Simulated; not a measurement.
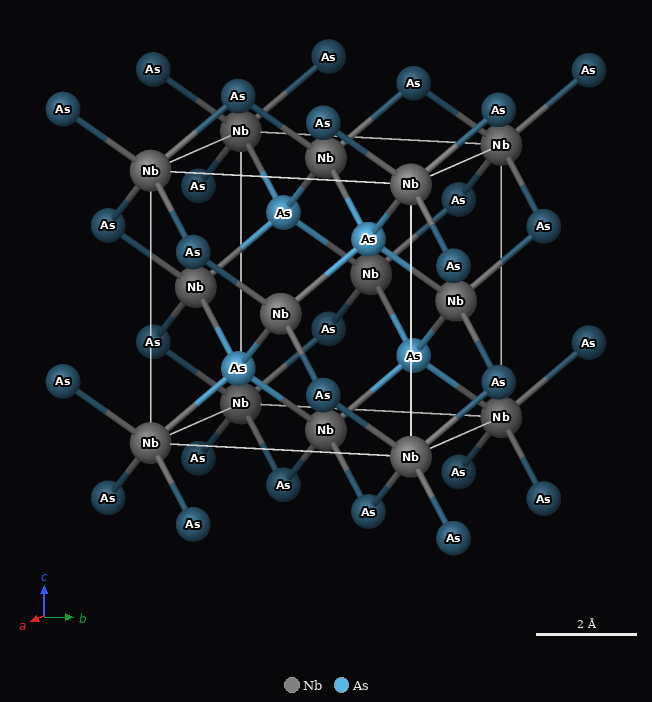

Fig. 1: The input geometry (ball-and-stick view of the cell 4 times as large as that of the calculation, set on its symmetry axes, seen slightly off an axis; neighbours outside the cell are drawn fainter). An atom can appear more than once, as a periodic image. Near neighbours in the periodic cell (some may lie outside the picture): Nb has 4 As at 2.40 Å; As has 4 Nb at 2.40 Å.

**Single-point calculation of NbAs**

- system: NbAs (2 atoms in the cell)
- method: DFT r2SCAN, scalar-relativistic, plane waves, PAW, spin-polarised

The structure was built on a prototype by a generator; it need not be a known phase. Figures and captions count atoms from 1; the log counts them from 0 in places.

### Input file
```yaml
crystal:
  lattice:
    - [0.0, 2.7767504414, 2.7767504414]
    - [2.7767504414, 0.0, 2.7767504414]
    - [2.7767504414, 2.7767504414, 0.0]
  atoms:
    - { symbol: Nb, position: [0.0, 0.0, 0.0], spin: 1.0 }
    - { symbol: As, position: [0.25, 0.25, 0.25] }
basis:
  ecutwfc: 500
kpoints:
  mp_grid: { grid: [6, 6, 6] }
hamiltonian:
  xc: r2scan
scf:
  occupations: { method: gaussian, width: 0.1 }
  lower_state_search: "off"
output:
  forces: true
  stress: true
  eigenvalues: true
  populations: true
magnetization:
  spin_polarized: true
```

Machine: 1 thread of Intel Xeon (Granite Rapids), 32 GiB of memory available, shared host.

Command:
```bash
dft run input.yaml --threads 1 --pin off --max-ram 2560MiB --backend cpu --events-out ev --progress --plain --runs-dir out
```

### The program's output
```
Engine: dft, x86_64-unknown-linux-gnu
Pseudopotentials: kind: paw
Pseudopotential: Nb, paw, valence charge 13, recommended cutoff 500 eV (meta_gga), Nb.paw
Pseudopotential: As, paw, valence charge 15, recommended cutoff 500 eV (meta_gga), As.paw
Functional definition: r2SCAN
  parameter k0 = 0.174
  parameter k1 = 0.065
  parameter a1 = 4.9479
  exchange = r2scan_x(k0 = k0, k1 = k1, a1 = a1)
  correlation = r2scan_c
Crystal: 2 atoms, lattice volume = 42.819 Å³
Basis set: ecut = 500 eV, 1067 PW (Γ), exchange–correlation on 120×120×120 points (64 copies of the dense FFT grid, shifted against one another)
Bands: 19, of which v1, the nominal top of the filled ones, is band 14 counted from 1 (13 counted from 0)
Symmetry: 24 space group operations
Space group: F-43m (ITA 216), of the structure as read, at distance tolerance 3.5e-5 Å
Magnetic group: BNS 216.74 (UNI 1576), of the structure as read, at distance tolerance 3.5e-5 Å
k-points: 16 of 216 (time reversal used)
Non-local potential: Nb, projectors of the file, l = 0: 3, l = 1: 2, l = 2: 2, l = 3: 1
Non-local potential: As, projectors of the file, l = 0: 2, l = 1: 2, l = 2: 3, l = 3: 1
PAW form: soft (Blöchl's): semilocal exchange-correlation on the pseudo side does not see the compensation charge
PAW frozen core: Nb, regenerated for the run's functional (the file was generated under x = pbe(κ = 0.804, μ = 0.2195149727645171), c = pbe(β = 0.06672455060314922))
PAW frozen core: As, regenerated for the run's functional (the file was generated under x = pbe(κ = 0.804, μ = 0.2195149727645171), c = pbe(β = 0.06672455060314922))
PAW one-centre angular grid: Nb, 590 points (default); XC on 160 Gauss nodes
PAW one-centre angular grid: As, 590 points (default); XC on 160 Gauss nodes
Initial density: superposition of atomic densities (chi_scale 0.1, normalization cell)
Starting moments: Σ|m| = 1 μB on 1 of 2 sites
Initial wavefunctions: pseudopotential atomic-orbital guess
Functional: x = r2scan, c = r2scan; τ floored in thin density (d = 2e-4 eV/Å³)
SCF iter   1: F=-9425.639464 eV  HF=-9428.359951 eV  |F-HF|=2.72e0  |Δ(HF+E_count)|=         —  Δρ=5.10e-2 (↑5.10e-2 ↓2.88e-2)  dr2=3.62e0  dr2_τ=4.04e-2  dr2_m=1.76e-1  M=0.517 μB ∫|m|=0.555 μB  β_m=0.30  ethr=3.10e-3  ⟨swp⟩=5.9  Hψ=2964  notcnv=0
preconditioner: auto → Kerker (q_TF=auto, 2.542 Å⁻¹)  [metal: Δε(μ)=0.052 eV  Ē_g=8.882 eV  σ=0.100 eV  W_gap=0.28  n_scr=14 (ndim 8)  ℏωp=17.9 eV  f_vac=0.000  D(μ)=1.95/eV (n_scr^D=14)]
spin=Collinear: Kerker preconditioning applied to the charge; magnetization (m = ρ↑ − ρ↓) channel mixes plain (no charge-response kernel on spin).
SCF iter   2: F=-9426.789903 eV  HF=-9427.876127 eV  |F-HF|=1.09e0  |Δ(HF+E_count)|=   4.84e-1  Δρ=3.40e-2 (↑3.40e-2 ↓2.15e-2)  dr2=1.60e0  dr2_τ=8.08e-3  dr2_m=8.33e-2  M=0.531 μB ∫|m|=0.573 μB  β_m=0.30  ethr=3.10e-3  ⟨swp⟩=2.5  Hψ=1253  notcnv=0  defer=15  κ⁻¹=1.0e0(r=1)
SCF iter   3: F=-9427.572696 eV  HF=-9427.557745 eV  |F-HF|=1.50e-2  |Δ(HF+E_count)|=   3.18e-1  Δρ=1.42e-2 (↑7.54e-3 ↓1.42e-2)  dr2=6.21e-2  dr2_τ=1.59e-2  dr2_m=2.93e-2  M=0.612 μB ∫|m|=0.660 μB  β_m=0.30  ethr=3.10e-3  ⟨swp⟩=3.2  Hψ=1234  notcnv=0  defer=15  κ⁻¹=1.1e-3(r=2)
SCF iter   4: F=-9427.585900 eV  HF=-9427.578651 eV  |F-HF|=7.25e-3  |Δ(HF+E_count)|=   2.09e-2  Δρ=8.56e-3 (↑7.38e-3 ↓8.56e-3)  dr2=3.42e-2  dr2_τ=9.96e-4  dr2_m=1.73e-2  M=0.601 μB ∫|m|=0.648 μB  β_m=0.30  ethr=2.22e-4  ⟨swp⟩=2.1  Hψ=1510  notcnv=0  defer=11  κ⁻¹=5.3e-4(r=3)
SCF iter   5: F=-9427.586845 eV  HF=-9427.593150 eV  |F-HF|=6.30e-3  |Δ(HF+E_count)|=   1.45e-2  Δρ=6.14e-3 (↑4.53e-3 ↓6.14e-3)  dr2=1.71e-2  dr2_τ=4.44e-4  dr2_m=8.77e-3  M=0.608 μB ∫|m|=0.658 μB  β_m=1.00  ethr=1.22e-4  ⟨swp⟩=2.2  Hψ=1161  notcnv=0  defer=11  κ⁻¹=3.5e-5(r=4)
SCF iter   6: F=-9427.597782 eV  HF=-9427.598316 eV  |F-HF|=5.34e-4  |Δ(HF+E_count)|=   5.17e-3  Δρ=1.56e-3 (↑1.56e-3 ↓8.24e-4)  dr2=1.52e-3  dr2_τ=1.59e-4  dr2_m=3.08e-4  M=0.617 μB ∫|m|=0.673 μB  β_m=1.00  ethr=6.11e-5  ⟨swp⟩=2.4  Hψ=1243  notcnv=0  defer=11  κ⁻¹=1.0e-5(r=5)
SCF iter   7: F=-9427.597908 eV  HF=-9427.599154 eV  |F-HF|=1.25e-3  |Δ(HF+E_count)|=   8.39e-4  Δρ=1.22e-3 (↑1.22e-3 ↓5.30e-4)  dr2=1.63e-3  dr2_τ=8.65e-6  dr2_m=9.11e-5  M=0.631 μB ∫|m|=0.690 μB  β_m=1.00  ethr=5.44e-6  ⟨swp⟩=2.2  Hψ=978  notcnv=0  defer=11  κ⁻¹=7.9e-6(r=6)
SCF iter   8: F=-9427.598762 eV  HF=-9427.598983 eV  |F-HF|=2.21e-4  |Δ(HF+E_count)|=   1.71e-4  Δρ=4.42e-4 (↑4.42e-4 ↓2.33e-4)  dr2=1.44e-4  dr2_τ=5.60e-6  dr2_m=2.21e-5  M=0.639 μB ∫|m|=0.699 μB  β_m=1.00  ethr=5.44e-6  ⟨swp⟩=2.5  Hψ=1032  notcnv=0  defer=11  κ⁻¹=4.7e-7(r=7)
SCF iter   9: F=-9427.598842 eV  HF=-9427.598948 eV  |F-HF|=1.06e-4  |Δ(HF+E_count)|=   3.55e-5  Δρ=2.60e-4 (↑2.60e-4 ↓1.23e-4)  dr2=5.43e-5  dr2_τ=8.85e-7  dr2_m=7.92e-6  M=0.644 μB ∫|m|=0.705 μB  β_m=1.20  ethr=5.14e-7  ⟨swp⟩=2.0  Hψ=1151  notcnv=0  defer=11
Mixer restart at iter 9: flushing history
spin-set hold released at iteration 9 (site moments contracting): the magnetisation degrees of freedom join the quasi-Newton model from the next iteration; the mixer history was flushed
SCF iter  10: F=-9427.598864 eV  HF=-9427.598905 eV  |F-HF|=4.17e-5  |Δ(HF+E_count)|=   4.24e-5  Δρ=1.69e-4 (↑1.69e-4 ↓8.19e-5)  dr2=3.35e-5  dr2_τ=5.33e-7  dr2_m=2.03e-6  M=0.648 μB ∫|m|=0.709 μB  β_m=1.20  ethr=1.94e-7  ⟨swp⟩=2.2  Hψ=827  notcnv=0  defer=11  κ⁻¹=1.0e0(r=1)
SCF iter  11: F=-9427.598878 eV  HF=-9427.598866 eV  |F-HF|=1.17e-5  |Δ(HF+E_count)|=   3.90e-5  Δρ=8.50e-5 (↑5.60e-5 ↓8.50e-5)  dr2=7.43e-6  dr2_τ=1.64e-7  dr2_m=9.56e-7  M=0.653 μB ∫|m|=0.715 μB  β_m=1.20  ethr=1.20e-7  ⟨swp⟩=2.0  Hψ=1052  notcnv=0  defer=11  κ⁻¹=1.0e-2(r=2)
SCF iter  12: F=-9427.598883 eV  HF=-9427.598879 eV  |F-HF|=4.16e-6  |Δ(HF+E_count)|=   1.29e-5  Δρ=3.57e-5 (↑3.46e-5 ↓3.57e-5)  dr2=3.20e-6  dr2_τ=1.46e-8  dr2_m=2.03e-8  M=0.649 μB ∫|m|=0.711 μB  β_m=1.20  ethr=2.65e-8  ⟨swp⟩=2.0  Hψ=1048  notcnv=0  defer=11  κ⁻¹=6.5e-3(r=3)
SCF iter  13: F=-9427.598885 eV  HF=-9427.598882 eV  |F-HF|=3.15e-6  |Δ(HF+E_count)|=   2.45e-6  Δρ=2.46e-5 (↑2.27e-5 ↓2.46e-5)  dr2=9.50e-7  dr2_τ=1.35e-8  dr2_m=6.32e-8  M=0.647 μB ∫|m|=0.709 μB  β_m=1.20  ethr=1.14e-8  ⟨swp⟩=2.0  Hψ=1052  notcnv=0  defer=11  κ⁻¹=2.5e-3(r=4)
SCF iter  14: F=-9427.598885 eV  HF=-9427.598885 eV  |F-HF|=2.65e-7  |Δ(HF+E_count)|=   3.60e-6  Δρ=9.93e-6 (↑9.92e-6 ↓9.93e-6)  dr2=1.01e-7  dr2_τ=2.68e-9  dr2_m=1.45e-8  M=0.647 μB ∫|m|=0.709 μB  β_m=1.20  ethr=3.39e-9  ⟨swp⟩=2.5  Hψ=1124  notcnv=0  defer=11  κ⁻¹=4.9e-4(r=5)
SCF iter  15: F=-9427.598885 eV  HF=-9427.598885 eV  |F-HF|=1.56e-9  |Δ(HF+E_count)|=   3.33e-7  Δρ=6.79e-6 (↑6.79e-6 ↓5.45e-6)  dr2=4.49e-8  dr2_τ=5.53e-10  dr2_m=9.67e-10  M=0.647 μB ∫|m|=0.709 μB  β_m=1.20  ethr=3.57e-10  ⟨swp⟩=6.9  Hψ=2443  notcnv=0  κ⁻¹=2.4e-4(r=6)
SCF iter  16: F=-9427.598885 eV  HF=-9427.598885 eV  |F-HF|=2.47e-8  |Δ(HF+E_count)|=   2.11e-9  Δρ=3.56e-6 (↑3.40e-6 ↓3.56e-6)  dr2=1.90e-8  dr2_τ=2.40e-10  dr2_m=1.97e-10  M=0.647 μB ∫|m|=0.709 μB  ethr=1.60e-10  ⟨swp⟩=4.7  Hψ=2161  notcnv=0
SCF 1 converged in 16 iterations: F = -9427.598885 eV  dr2 = 1.90e-8
  greatest PAW one-centre occupation: 1.000 electrons in one spin orbital (limit 2), on the Nb atom at site 0 (counted from 0), in its partial waves of l = 0
```

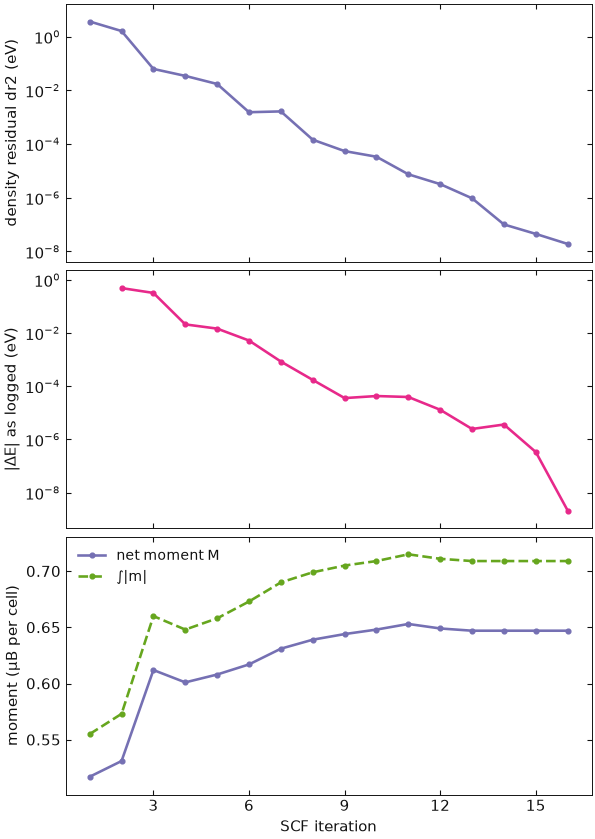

Fig. 2: Convergence of the self-consistent field: density residual dr2, size of the energy change and magnetic moment against the SCF iteration. The residual falls almost steadily, with no more than small rises. The net moment goes from 0.5 to 0.6 μB per cell.

```
this state was not tested for a lower state beside it, because the mixer in use, unlike msr1, does not test its closes by its own steps (another_mixer; see scf.mixing.algorithm and scf.lower_state_search)
SCF converged after 16 iterations
Magnetization: 0.6473 μB (14.3236 up, 13.6764 down)
Absolute magnetization: 0.7070 μB (∫|ρ↑−ρ↓|, with the PAW one-centre terms)
Spin contamination: 0.0074 ħ² per cell (⟨S²⟩ above its minimum at these occupations)
Per-site moments (μB) at R_I (Å): [(0.4226883178789446, 0.9919537741665968), (-0.01726143941480959, 0.9919537741665968)]
Free energy (F): -9427.598885 eV
Harris-Foulkes:  -9427.598885 eV  (|F-HF|=2.47e-8)
Internal energy: -9427.589914 eV  (E = F + TS)
E sigma→0 (E₀):  -9427.594400 eV
Entropy (-TS):   -0.008971 eV (-4.486 meV/atom)
Fermi energy:    12.676161 eV
--- Per-component energies (eV) ---
  E_band       = -365.212369
  E_kinetic    = 502.221652
  E_local      = -2769.727331  (includes V_loc(G=0)·N_el)
  E_nonlocal   = -548.725920
  E_hartree    = 1321.518470
  E_xc         = -245.347929
  E_vxc        = -322.810768  (∫ρ·V_xc dr)
  E_paw        = -4938.459397  (= ΣΔE_a)
  E_vpaw       = 111.598702  (= ΣTr[D̂ρ^β])
  E_aug_tail   = -0.000001  (compensation charges beyond the density's cutoff)
  E_vtau       = 19.192611  (kinetic-family band-sum trace: ∫τ·v_τ [+ j·A + Jᵃ·Aᵃ] dr)
  E_ewald      = -2747.419620
  E_core_change = -1.649838  (= ΣΔE_core)
  E_smearing   = -0.008971  (= −TS)
  E_closure    = 0.000000  (closes the sum)
  Σ components = -9427.598885   (vs F -9427.598885, Δ=0.00e0)
--- Forces (eV/Å), atoms counted from 1 ---
  atom   1  Nb     0.00000000    -0.00000000    -0.00000000
  atom   2  As    -0.00000000     0.00000000    -0.00000000
  max |Σ_I F_I| component: 3.91e-16 eV/Å
--- Stress (GPa, compression-positive) ---
       16.734514      -0.000000      -0.000000
        0.000000      16.734514       0.000000
       -0.000000      -0.000000      16.734514
  P = ⅓ Tr σ = 16.7345 GPa (167.345 kbar)
--- Band table (eV; the first three rows and the last of 32) ---
  k-point 0 ↑: bands = ["-44.6466", "-23.5756", "-23.5756", "-23.5756", "-23.5047", "-23.5047", "-20.0490", "-20.0490", "-20.0490", "-0.2683", "8.3862", "8.3862", "8.3862", "12.3358", "12.3358", "15.7223", "19.0540", "19.0540", "19.0540"]
  k-point 1 ↑: bands = ["-44.6447", "-23.5727", "-23.5727", "-23.5639", "-23.5047", "-23.5047", "-20.0960", "-20.0571", "-20.0571", "0.0042", "8.0666", "8.5472", "8.5472", "12.2395", "12.2395", "16.4248", "17.9792", "18.9220", "18.9220"]
  k-point 2 ↑: bands = ["-44.6409", "-23.5669", "-23.5669", "-23.5396", "-23.5048", "-23.5048", "-20.1901", "-20.0732", "-20.0732", "0.5725", "7.7630", "8.7973", "8.7973", "12.4311", "12.4311", "14.6707", "17.5439", "17.5439", "18.0143"]
  k-point 15 ↓: bands = ["-44.1824", "-23.5505", "-23.5502", "-23.5241", "-23.5092", "-23.5053", "-19.6906", "-19.6054", "-19.5939", "1.2398", "7.7762", "9.4474", "10.3457", "11.3227", "13.0915", "14.2788", "14.8720", "16.3386", "21.3106"]
--- Löwdin populations: 2 sites ---
  site symbol       q [e]    m [muB]
     0     Nb     12.7673     0.7125
     1     As     15.1402    -0.0734
  spilling = 0.003303 (of n_electrons = 28.000000)
```

### File populations.tsv
```
# site	symbol	l	j	q_up	q_dn
# orbitals = lowdin
# n_electrons = 28.000000
# spilling = 0.003303
0	Nb	0_4S	-	0.962907	0.963296
0	Nb	0_5S	-	0.262449	0.254438
0	Nb	1_4P	-	2.982745	2.983809
0	Nb	2_4D	-	2.531805	1.825831
1	As	0_4S	-	0.737479	0.745016
1	As	1_4P	-	1.798069	1.864717
1	As	2_3D	-	4.997872	4.997085
```

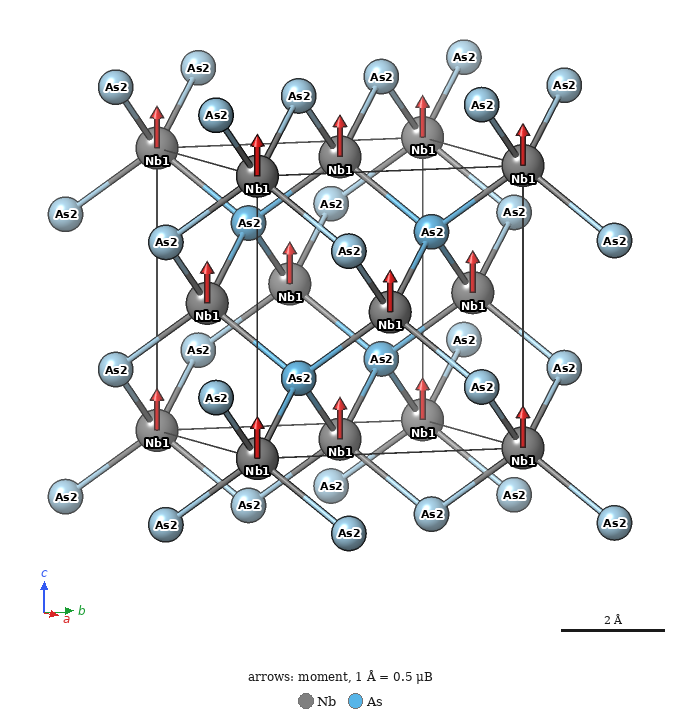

Fig. 3: Magnetic moments of the sites as red arrows (ball-and-stick view of the cell 4 times as large as that of the calculation, set on its symmetry axes, seen slightly off an axis; neighbours outside the cell are drawn fainter; atoms are numbered from 1 in the order of the input); small moments hardly show. The run is collinear, so the axis drawn is arbitrary. Site moments: Nb1 (0.42 μB). They are counted near the atoms and needn't add up to the moment of the cell.

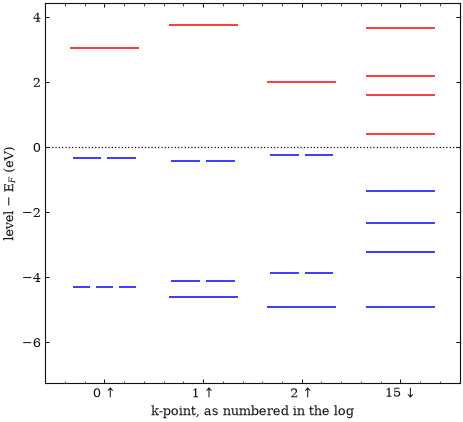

Fig. 4: Kohn–Sham levels near the Fermi level (dotted) at the few k-points that the log prints; levels within 0.02 eV of each other stand side by side. The system is metallic on the full mesh.

### Results in brief

| quantity | value |
| --- | --- |
| outcome | converged |
| space group (tolerance 0.01 Å) | F-43m (216) |
| electrons treated | 28 |
| free energy | −9427.5989 eV |
| Fermi energy | 12.676 eV |
| gap on the k-point mesh | none (metallic) |
| net moment of the cell | 0.65 μB |
| integrated absolute moment | 0.71 μB |
| pressure | 16.73 GPa |
| largest force (length of the vector) | under 0.001 eV/Å |
| wall time | 7.2 s |
| peak memory | 0.49 GiB |

### Notes

The electronic state found may not be the lowest one. Warnings of the run: the state was not tested for a lower one. The cell is under a pressure of 16.7 GPa at this level, so it is not at its equilibrium volume.
